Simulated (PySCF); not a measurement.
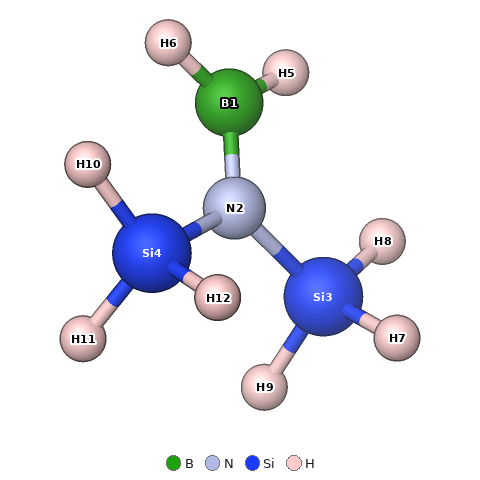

Geometry used (BSi₂NH₈, SMILES BN([SiH3])[SiH3]).

GIAO shifts, WP04/pcSseg-2 in PySCF 2.14.0, at a PBE0-D3(BJ)/def2-SVP geometry (no frequency check), against TMS for ¹H computed at the same level. Gas phase, fully decoupled, line heights follow the number of nuclei, widths are arbitrary (no quadrupolar broadening); values of one conformer, averaged over methyl-type rotors and exact or near symmetry.

How many ¹H lines appear, and where?

2 signals.


```tsv
δ (ppm)	nuclei	atoms
4.74	2	H5, H6
4.23	6	H7, H8, H9, H10, H11, H12
```

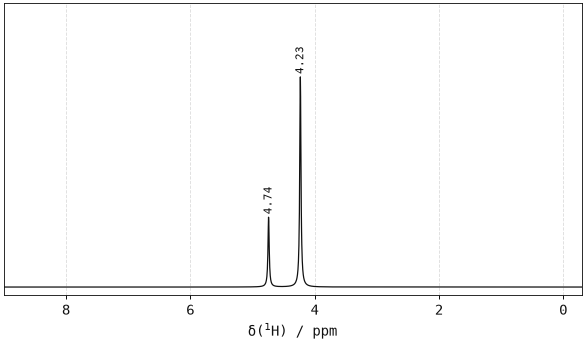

Timing: the WP04/pcSseg-2 NMR shielding run behind this (12 atoms in its input) took 38 s (wall time) on one thread of Arm Neoverse V1, with a peak memory of 1.1 GiB. The host was shared with other jobs.
